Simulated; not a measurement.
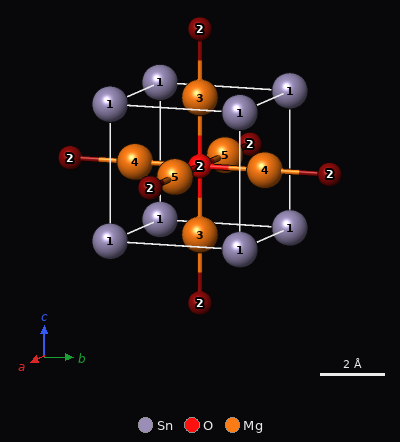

*The input geometry (ball-and-stick view of the cell of the calculation, seen slightly off an axis; neighbours outside the cell are drawn fainter; atoms are numbered from 1 in the order of the input).*

# Run report: Mg3SnO, geometry relaxation

System: Mg3SnO (5 atoms in the cell).
Method: DFT, r2SCAN+rVV10, plane waves, PAW, no spin polarisation.

The structure was built on a prototype by a generator; it need not be a known phase. The geometry comes from this level: PBEsol. Figures and captions count atoms from 1; the log counts them from 0 in places.

### Input file
```yaml
crystal:
  lattice:
    - [4.3458833268, 0.0, 0.0]
    - [0.0, 4.3458833268, 0.0]
    - [0.0, 0.0, 4.3458833268]
  atoms:
    - { symbol: Sn, position: [0.0, 0.0, 0.0] }
    - { symbol: O, position: [0.5, 0.5, 0.5] }
    - { symbol: Mg, position: [0.5, 0.5, 0.0] }
    - { symbol: Mg, position: [0.5, 0.0, 0.5] }
    - { symbol: Mg, position: [0.0, 0.5, 0.5] }
kpoints:
  mp_grid: { grid: [6, 6, 6] }
hamiltonian:
  xc: r2scan
  dispersion: rvv10
scf:
  occupations: { method: fermi_dirac, width: 0.03 }
relax:
  f_tol: 0.01
  cell: {}
  max_steps: 120
```

Machine: 2 threads of Arm Neoverse V2, 24 GiB of memory available, shared host.

Launch command:
```bash
dft run input.yaml --threads 2 --pin off --max-ram 2211MiB --backend cpu --events-out ev --progress --plain --runs-dir out
```

### Output
```
Engine: dft, aarch64-unknown-linux-gnu
Pseudopotentials: kind: paw
Pseudopotential: Sn, paw, valence charge 14, recommended cutoff 500 eV (meta_gga), Sn.paw
Pseudopotential: O, paw, valence charge 6, recommended cutoff 500 eV (meta_gga), O.paw
Pseudopotential: Mg, paw, valence charge 10, recommended cutoff 500 eV (meta_gga), Mg.paw
Functional definition: r2SCAN+rVV10
  parameter k0 = 0.174
  parameter k1 = 0.065
  parameter a1 = 4.9479
  exchange = r2scan_x(k0 = k0, k1 = k1, a1 = a1)
  correlation = r2scan_c + rvv10(11.95, 0.0093)
Crystal: 5 atoms, lattice volume = 82.079 Å³
Basis set: ecut = 500 eV, 2103 PW (Γ), exchange–correlation on 144×144×144 points (64 copies of the dense FFT grid, shifted against one another)
Bands: 30, of which v1, the nominal top of the filled ones, is band 25 counted from 1 (24 counted from 0)
Symmetry: 48 space group operations
Space group: Pm-3m (ITA 221), of the structure as read, at distance tolerance 4.3e-5 Å
k-points: 20 of 216
Non-local potential: Sn, projectors of the file, l = 0: 2, l = 1: 2, l = 2: 2, l = 3: 2
Non-local potential: O, projectors of the file, l = 0: 2, l = 1: 2, l = 2: 1
Non-local potential: Mg, projectors of the file, l = 0: 3, l = 1: 2, l = 2: 1
PAW form: soft (Blöchl's): semilocal exchange-correlation on the pseudo side does not see the compensation charge
rVV10 density: all electrons in the spheres
PAW frozen core: Sn, regenerated for the run's functional (the file was generated under x = pbe(κ = 0.804, μ = 0.2195149727645171), c = pbe(β = 0.06672455060314922))
PAW frozen core: O, regenerated for the run's functional (the file was generated under x = pbe(κ = 0.804, μ = 0.2195149727645171), c = pbe(β = 0.06672455060314922))
PAW frozen core: Mg, regenerated for the run's functional (the file was generated under x = pbe(κ = 0.804, μ = 0.2195149727645171), c = pbe(β = 0.06672455060314922))
PAW one-centre angular grid: Sn, 590 points (default); XC on 249 of its mesh's 2787 points in the sphere
PAW one-centre angular grid: O, 302 points (default); XC on 160 Gauss nodes
PAW one-centre angular grid: Mg, 302 points (default); XC on 224 Gauss nodes
Initial density: superposition of atomic densities (neutral atoms: chi_scale 0, normalization atom), corrected by the library's trained network
Initial wavefunctions: pseudopotential atomic-orbital guess
Functional: x = r2scan, c = r2scan + rvv10(b = 11.95, C = 0.0093); τ floored in thin density (d = 2e-4 eV/Å³)
SCF iter   1: F=—  HF=-12385.959057 eV  |F-HF|=—  |Δ(HF+E_count)|=         —  Δρ=8.71e-3  dr2=8.36e-2  dr2_τ=4.68e-2  ethr=1.77e-3  ⟨swp⟩=7.8  Hψ=2787  notcnv=0
preconditioner: auto → Resta (q_TF=auto, 2.512 Å⁻¹)  ε∞=4.2  [insulator: Δε(μ)=0.371 eV  Ē_g=8.549 eV  σ=0.030 eV  W_gap=0.58  n_scr=26 (ndim 8)  ℏωp=15.3 eV  f_vac=0.000  D(μ)=1.21/eV (n_scr^D=6)  ε∞_Penn≈4.2]
SCF iter   2: F=—  HF=-12386.109922 eV  |F-HF|=—  |Δ(HF+E_count)|=   1.51e-1  Δρ=5.55e-3  dr2=4.09e-2  dr2_τ=1.09e-3  ethr=1.67e-4  ⟨swp⟩=3.4  Hψ=1333  notcnv=0  defer=15
preconditioner: auto → Kerker (q_TF=auto, 2.512 Å⁻¹)  [metal: Δε(μ)=0.054 eV  Ē_g=8.588 eV  σ=0.030 eV  W_gap=0.40  n_scr=26 (ndim 8)  ℏωp=15.3 eV  f_vac=0.000  D(μ)=1.04/eV (n_scr^D=6)]
SCF iter   3: F=—  HF=-12386.107514 eV  |F-HF|=—  |Δ(HF+E_count)|=   2.41e-3  Δρ=3.20e-3  dr2=1.47e-2  dr2_τ=9.70e-4  ethr=8.17e-5  ⟨swp⟩=2.0  Hψ=830  notcnv=0  defer=15
SCF iter   4: F=—  HF=-12386.105120 eV  |F-HF|=—  |Δ(HF+E_count)|=   2.39e-3  Δρ=5.96e-4  dr2=5.92e-4  dr2_τ=1.85e-5  ethr=2.95e-5  ⟨swp⟩=2.0  Hψ=787  notcnv=0  defer=15
SCF iter   5: F=—  HF=-12386.105143 eV  |F-HF|=—  |Δ(HF+E_count)|=   2.34e-5  Δρ=3.24e-4  dr2=1.17e-4  dr2_τ=1.42e-6  ethr=1.18e-6  ⟨swp⟩=2.0  Hψ=714  notcnv=0  defer=15
SCF iter   6: F=—  HF=-12386.105157 eV  |F-HF|=—  |Δ(HF+E_count)|=   1.42e-5  Δρ=9.89e-5  dr2=9.61e-6  dr2_τ=3.03e-7  ethr=2.35e-7  ⟨swp⟩=2.0  Hψ=727  notcnv=0  defer=15
SCF iter   7: F=—  HF=-12386.105160 eV  |F-HF|=—  |Δ(HF+E_count)|=   2.27e-6  Δρ=2.07e-5  dr2=4.33e-7  dr2_τ=9.51e-9  ethr=1.92e-8  ⟨swp⟩=2.0  Hψ=747  notcnv=0  defer=15
SCF iter   8: F=-12386.105160 eV  HF=-12386.105160 eV  |F-HF|=2.77e-8  |Δ(HF+E_count)|=   1.35e-7  Δρ=7.65e-6  dr2=5.13e-8  dr2_τ=1.08e-9  ethr=2.00e-10  ⟨swp⟩=4.8  Hψ=2029  notcnv=0
SCF 1 converged in 8 iterations: F = -12386.105160 eV  dr2 = 5.13e-8
  greatest PAW one-centre occupation: 1.000 electrons in one spin orbital (limit 2), on the Mg atom at site 4 (counted from 0), in its partial waves of l = 0
relax step   1: F+E_penalty+E_count = -12386.10515979 eV  Δ(F+E_penalty+E_count) = +0.000e0 eV  max|allowed force component| = 2.821e-29 eV/Å  Δτ_max = 0.0000 Å  P = -0.620 GPa  Ω = 82.079 Å³  (8 SCF iters, dr2 threshold 1.00e-7 eV, accepted)
Crystal: 5 atoms, lattice volume = 81.537 Å³
rVV10 density: all electrons in the spheres
Initial density: handed on by an earlier stage of this run
Initial wavefunctions: those handed on with the density
iter 1 solved again at ethr=2.47e-7 eV; its pass at ethr=3.10e-3 eV (dr2=1.24e-4 eV) is discarded
SCF iter   1: F=—  HF=-12386.105769 eV  |F-HF|=—  |Δ(HF+E_count)|=         —  Δρ=2.56e-4  dr2=9.51e-5  dr2_τ=3.70e-4  ethr=2.47e-7  ⟨swp⟩=2.6  Hψ=3080  notcnv=0
preconditioner: auto → Resta (q_TF=auto, 2.515 Å⁻¹)  ε∞=4.2  [insulator: Δε(μ)=0.383 eV  Ē_g=8.605 eV  σ=0.030 eV  W_gap=0.62  n_scr=26 (ndim 8)  ℏωp=15.4 eV  f_vac=0.000  D(μ)=1.23/eV (n_scr^D=6)  ε∞_Penn≈4.2]
SCF iter   2: F=—  HF=-12386.106497 eV  |F-HF|=—  |Δ(HF+E_count)|=   7.28e-4  Δρ=2.41e-4  dr2=4.23e-5  dr2_τ=4.92e-6  ethr=1.90e-7  ⟨swp⟩=2.9  Hψ=1146  notcnv=0
SCF iter   3: F=—  HF=-12386.106501 eV  |F-HF|=—  |Δ(HF+E_count)|=   3.94e-6  Δρ=1.05e-4  dr2=1.51e-5  dr2_τ=5.65e-7  ethr=8.47e-8  ⟨swp⟩=2.0  Hψ=737  notcnv=0
SCF iter   4: F=—  HF=-12386.106506 eV  |F-HF|=—  |Δ(HF+E_count)|=   5.06e-6  Δρ=2.73e-5  dr2=1.20e-6  dr2_τ=2.73e-8  ethr=3.03e-8  ⟨swp⟩=2.0  Hψ=741  notcnv=0
SCF iter   5: F=-12386.106506 eV  HF=-12386.106506 eV  |F-HF|=4.77e-8  |Δ(HF+E_count)|=   8.88e-8  Δρ=9.90e-6  dr2=1.06e-7  dr2_τ=3.60e-9  ethr=1.00e-9  ⟨swp⟩=4.7  Hψ=1919  notcnv=0
SCF 2 converged in 5 iterations: F = -12386.106506 eV  dr2 = 1.06e-7
relax step   2: F+E_penalty+E_count = -12386.10650613 eV  Δ(F+E_penalty+E_count) = -1.346e-3 eV  max|allowed force component| = 9.319e-29 eV/Å  Δτ_max = 0.0000 Å  P = -0.113 GPa  Ω = 81.537 Å³  energy of the carried Pulay correction = +1.010e-4 eV  (5 SCF iters, dr2 threshold 5.00e-7 eV, accepted)
Crystal: 5 atoms, lattice volume = 81.417 Å³
rVV10 density: all electrons in the spheres
iter 1 solved again at ethr=1.38e-8 eV; its pass at ethr=3.10e-3 eV (dr2=6.88e-6 eV) is discarded
SCF iter   1: F=—  HF=-12386.106535 eV  |F-HF|=—  |Δ(HF+E_count)|=         —  Δρ=6.19e-5  dr2=5.72e-6  dr2_τ=1.81e-5  ethr=1.38e-8  ⟨swp⟩=2.5  Hψ=3002  notcnv=0
preconditioner: auto → Resta (q_TF=auto, 2.515 Å⁻¹)  ε∞=4.2  [insulator: Δε(μ)=0.378 eV  Ē_g=8.617 eV  σ=0.030 eV  W_gap=0.60  n_scr=26 (ndim 8)  ℏωp=15.4 eV  f_vac=0.000  D(μ)=1.22/eV (n_scr^D=6)  ε∞_Penn≈4.2]
SCF iter   2: F=—  HF=-12386.106570 eV  |F-HF|=—  |Δ(HF+E_count)|=   3.48e-5  Δρ=5.55e-5  dr2=2.13e-6  dr2_τ=2.94e-7  ethr=1.14e-8  ⟨swp⟩=3.0  Hψ=1155  notcnv=0
SCF iter   3: F=—  HF=-12386.106570 eV  |F-HF|=—  |Δ(HF+E_count)|=   8.54e-8  Δρ=2.34e-5  dr2=7.55e-7  dr2_τ=2.41e-8  ethr=4.26e-9  ⟨swp⟩=2.0  Hψ=733  notcnv=0
SCF iter   4: F=—  HF=-12386.106570 eV  |F-HF|=—  |Δ(HF+E_count)|=   2.20e-7  Δρ=1.04e-5  dr2=1.25e-7  dr2_τ=3.21e-9  ethr=1.51e-9  ⟨swp⟩=2.0  Hψ=741  notcnv=0
SCF iter   5: F=-12386.106570 eV  HF=-12386.106570 eV  |F-HF|=5.92e-9  |Δ(HF+E_count)|=   9.75e-9  Δρ=2.54e-6  dr2=9.41e-9  dr2_τ=3.05e-10  ethr=6.37e-11  ⟨swp⟩=3.0  Hψ=2197  notcnv=0
SCF 3 converged in 5 iterations: F = -12386.106570 eV  dr2 = 9.41e-9
  greatest PAW one-centre occupation: 1.000 electrons in one spin orbital (limit 2), on the Mg atom at site 3 (counted from 0), in its partial waves of l = 0
relax step   3: F+E_penalty+E_count = -12386.10657037 eV  Δ(F+E_penalty+E_count) = -6.425e-5 eV  max|allowed force component| = 8.250e-30 eV/Å  Δτ_max = 0.0000 Å  P = +0.001 GPa  Ω = 81.417 Å³  energy of the carried Pulay correction = +1.234e-4 eV  (5 SCF iters, dr2 threshold 3.19e-8 eV, accepted)
rVV10 density: all electrons in the spheres
Initial wavefunctions: pseudopotential atomic-orbital guess (no wavefunctions were taken with the density)
iter 1 solved again at ethr=2.29e-8 eV; its pass at ethr=3.10e-3 eV (dr2=1.15e-5 eV) is discarded
SCF iter   1: F=—  HF=-12386.106440 eV  |F-HF|=—  |Δ(HF+E_count)|=         —  Δρ=1.14e-5  dr2=1.84e-8  dr2_τ=3.72e-8  ethr=2.29e-8  ⟨swp⟩=3.7  Hψ=4537  notcnv=0
preconditioner: auto → Resta (q_TF=auto, 2.515 Å⁻¹)  ε∞=4.2  [insulator: Δε(μ)=0.377 eV  Ē_g=8.617 eV  σ=0.030 eV  W_gap=0.59  n_scr=26 (ndim 8)  ℏωp=15.4 eV  f_vac=0.000  D(μ)=1.22/eV (n_scr^D=6)  ε∞_Penn≈4.2]
SCF iter   2: F=—  HF=-12386.106440 eV  |F-HF|=—  |Δ(HF+E_count)|=   3.51e-7  Δρ=6.15e-6  dr2=4.54e-9  dr2_τ=5.03e-9  ethr=3.68e-11  ⟨swp⟩=2.4  Hψ=1106  notcnv=0
SCF iter   3: F=—  HF=-12386.106440 eV  |F-HF|=—  |Δ(HF+E_count)|=   3.91e-8  Δρ=1.34e-6  dr2=1.19e-9  dr2_τ=2.96e-10  ethr=9.08e-12  ⟨swp⟩=2.0  Hψ=761  notcnv=0
SCF iter   4: F=—  HF=-12386.106440 eV  |F-HF|=—  |Δ(HF+E_count)|=  6.64e-10  Δρ=3.31e-7  dr2=8.10e-11  dr2_τ=6.69e-12  ethr=2.38e-12  ⟨swp⟩=2.0  Hψ=761  notcnv=0
SCF iter   5: F=-12386.106440 eV  HF=-12386.106440 eV  |F-HF|=3.64e-12  |Δ(HF+E_count)|=  6.73e-11  Δρ=1.12e-7  dr2=1.07e-11  dr2_τ=4.63e-13  ethr=1.00e-12  ⟨swp⟩=4.2  Hψ=1947  notcnv=0
SCF 4 converged in 5 iterations: F = -12386.106440 eV  dr2 = 1.07e-11
relax step   4: F+E_penalty+E_count = -12386.10644029 eV  Δ(F+E_penalty+E_count) = +1.301e-4 eV  max|allowed force component| = 1.253e-29 eV/Å  Δτ_max = 0.0000 Å  P = +0.002 GPa  Ω = 81.417 Å³  stress off target by 2.48e-3 GPa  SCF on the basis re-selected at this cell (its energy is not comparable with the rows above)  (5 SCF iters)
```

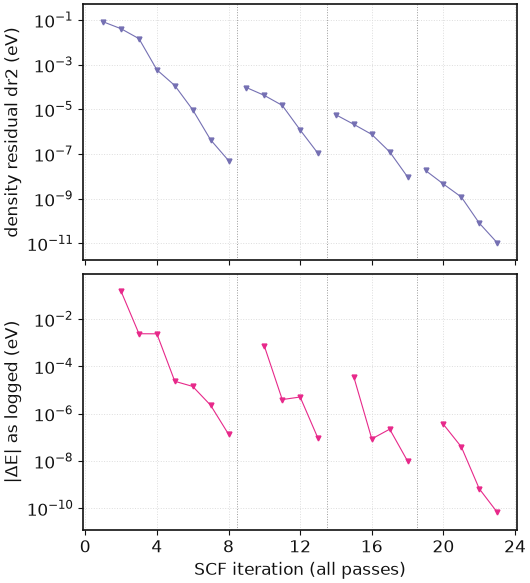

*Convergence of the self-consistent field: density residual dr2 and size of the energy change against the SCF iteration. The dotted lines part the SCF passes of the relaxation: geometry steps, rejected trials and re-solves on a re-selected basis.*

The passes take 8, 5, 5 and 5 iterations.

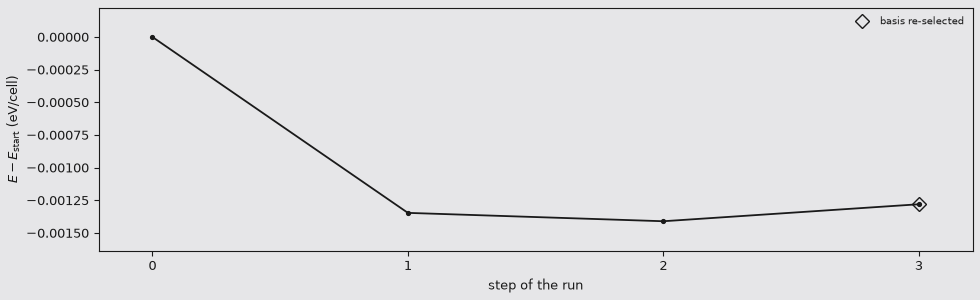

*Progress of the relaxation, step by step (the first geometry is step 0 here and step 1 in the log).*

The atoms keep their places relative to the cell (all moves are under 0.005 Å). The energy falls by 1.4 meV per cell of the calculation in 2 geometry steps. All forces vanish by symmetry, so only the cell relaxes. Pressure: −0.62 GPa at the start and 0.00 GPa at the end. A last SCF at the same geometry on a re-selected plane-wave basis shifts the energy by +0.1 meV per cell of the calculation.

```
basis re-selected at this cell: Δ(F+E_penalty+E_count) = +1.301e-4 eV, ΔP = +0.001 GPa vs the last step (what re-selecting the basis moved, of the pressure what is left beyond the Pulay correction that the steps carried, after the strain that the cell walked since its last selection, with what the two solves' SCF thresholds leave and, on support functions, any second-order correction that the steps lacked; it is no measure of the basis error at this ecutwfc). This SCF's stress stands 2.48e-3 GPa from its target on what of the cell is left free (relax.cell.stress_tol is 5.00e-2 GPa) and its largest allowed force component is 1.25e-29 eV/Å (relax.f_tol is 1.00e-2 eV/Å): within both
SCF converged after 5 iterations
Free energy (F): -12386.106440 eV
Harris-Foulkes:  -12386.106440 eV  (|F-HF|=3.64e-12)
Internal energy: -12386.103274 eV  (E = F + TS)
E sigma→0 (E₀):  -12386.104857 eV
Entropy (-TS):   -0.003166 eV (-0.633 meV/atom)
Fermi energy:    10.060479 eV
--- Per-component energies (eV) ---
  E_band       = -1108.166525
  E_kinetic    = 595.824805
  E_local      = -5564.995883  (includes V_loc(G=0)·N_el)
  E_nonlocal   = 301.101332
  E_hartree    = 2202.730640
  E_xc         = -528.894436
  E_vxc        = -331.826861  (∫ρ·V_xc dr)
  E_paw        = -5210.415613  (= ΣΔE_a)
  E_vpaw       = -535.372346  (= ΣTr[D̂ρ^β])
  E_aug_tail   = 0.000741  (compensation charges beyond the density's cutoff)
  E_vtau       = 21.640341  (kinetic-family band-sum trace: ∫τ·v_τ [+ j·A + Jᵃ·Aᵃ] dr)
  E_ewald      = -4182.079615
  E_core_change = 0.624754  (= ΣΔE_core)
  E_smearing   = -0.003166  (= −TS)
  E_closure    = 0.000000  (closes the sum)
  Σ components = -12386.106440   (vs F -12386.106440, Δ=0.00e0)
--- Forces (eV/Å), atoms counted from 1 ---
  atom   1  Sn     0.00000000     0.00000000    -0.00000000
  atom   2  O      0.00000000    -0.00000000     0.00000000
  atom   3  Mg     0.00000000     0.00000000     0.00000000
  atom   4  Mg     0.00000000     0.00000000     0.00000000
  atom   5  Mg     0.00000000    -0.00000000    -0.00000000
  max |Σ_I F_I| component: 2.27e-29 eV/Å
--- Stress (GPa, compression-positive) ---
        0.002478       0.000000       0.000000
        0.000000       0.002478      -0.000000
        0.000000      -0.000000       0.002478
  P = ⅓ Tr σ = 0.0025 GPa (0.025 kbar)
--- Relaxed structure (3 steps of the walk, 3 accepted, 1 SCFs on fresh bases) ---
  F+E_penalty+E_count = -12386.10644029 eV   max|allowed force component| = 1.253e-29 eV/Å   (the final SCF, on the basis selected at the relaxed cell)
  cell:  # Å, volume = 81.4169 Å³
    - [4.334159365068841, 8.024708101613482e-35, -3.209883240645393e-35]
    - [8.024708101613482e-35, 4.334159365068841, 0.0]
    - [-3.209883240645393e-35, 0.0, 4.334159365068841]
  atoms:
    - { symbol: Sn, position: [1.1263698479565578e-35, 6.924404801975188e-38, -5.077896855613521e-37] }
    - { symbol: O, position: [0.5, 0.5, 0.5] }
    - { symbol: Mg, position: [0.5, 0.5, 1.8465079479172029e-37] }
    - { symbol: Mg, position: [0.5, -7.963065523701581e-37, 0.5] }
    - { symbol: Mg, position: [-4.431619073562379e-36, 0.5, 0.5] }
```

### Trajectory as extended XYZ (Å, eV, eV/Å), 4 frames, from step=1 to step=4
```
5
Lattice="4.3459 0.0000 0.0000 0.0000 4.3459 0.0000 0.0000 0.0000 4.3459" Properties=species:S:1:pos:R:3:forces:R:3 step=1 energy=-12386.10516 pressure_GPa=-0.62
Sn    0.0000    0.0000    0.0000    0.0000   0.0000   0.0000
O     2.1729    2.1729    2.1729    0.0000   0.0000   0.0000
Mg    2.1729    2.1729    0.0000    0.0000   0.0000   0.0000
Mg    2.1729    0.0000    2.1729    0.0000   0.0000   0.0000
Mg    0.0000    2.1729    2.1729    0.0000   0.0000   0.0000
5
Lattice="4.3363 0.0000 0.0000 0.0000 4.3363 0.0000 0.0000 0.0000 4.3363" Properties=species:S:1:pos:R:3:forces:R:3 step=2 energy=-12386.10651 pressure_GPa=-0.11
Sn    0.0000    0.0000    0.0000    0.0000   0.0000   0.0000
O     2.1681    2.1681    2.1681    0.0000   0.0000   0.0000
Mg    2.1681    2.1681    0.0000    0.0000   0.0000   0.0000
Mg    2.1681    0.0000    2.1681    0.0000   0.0000   0.0000
Mg    0.0000    2.1681    2.1681    0.0000   0.0000   0.0000
5
Lattice="4.3342 0.0000 0.0000 0.0000 4.3342 0.0000 0.0000 0.0000 4.3342" Properties=species:S:1:pos:R:3:forces:R:3 step=3 energy=-12386.10657 pressure_GPa=0.00
Sn    0.0000    0.0000    0.0000    0.0000   0.0000   0.0000
O     2.1671    2.1671    2.1671    0.0000   0.0000   0.0000
Mg    2.1671    2.1671    0.0000    0.0000   0.0000   0.0000
Mg    2.1671    0.0000    2.1671    0.0000   0.0000   0.0000
Mg    0.0000    2.1671    2.1671    0.0000   0.0000   0.0000
5
Lattice="4.3342 0.0000 0.0000 0.0000 4.3342 0.0000 0.0000 0.0000 4.3342" Properties=species:S:1:pos:R:3:forces:R:3 step=4 energy=-12386.10644 pressure_GPa=0.00
Sn    0.0000    0.0000    0.0000    0.0000   0.0000   0.0000
O     2.1671    2.1671    2.1671    0.0000   0.0000   0.0000
Mg    2.1671    2.1671    0.0000    0.0000   0.0000   0.0000
Mg    2.1671    0.0000    2.1671    0.0000   0.0000   0.0000
Mg    0.0000    2.1671    2.1671    0.0000   0.0000   0.0000
```

### Key numbers

- outcome: converged
- space group (tolerance 0.01 Å): Pm-3m (221)
- electrons treated: 50
- free energy: −12386.1064 eV
- Fermi energy: 10.060 eV
- pressure: 0.00 GPa
- final volume: 81.42 Å³
- largest force (length of the vector) at the end: under 0.001 eV/Å
- final cell: a = 4.334 Å, b = 4.334 Å, c = 4.334 Å, α = 90.00°, β = 90.00°, γ = 90.00°
- wall time: 15 s (CPU time 29 s)
- peak memory: 0.61 GiB
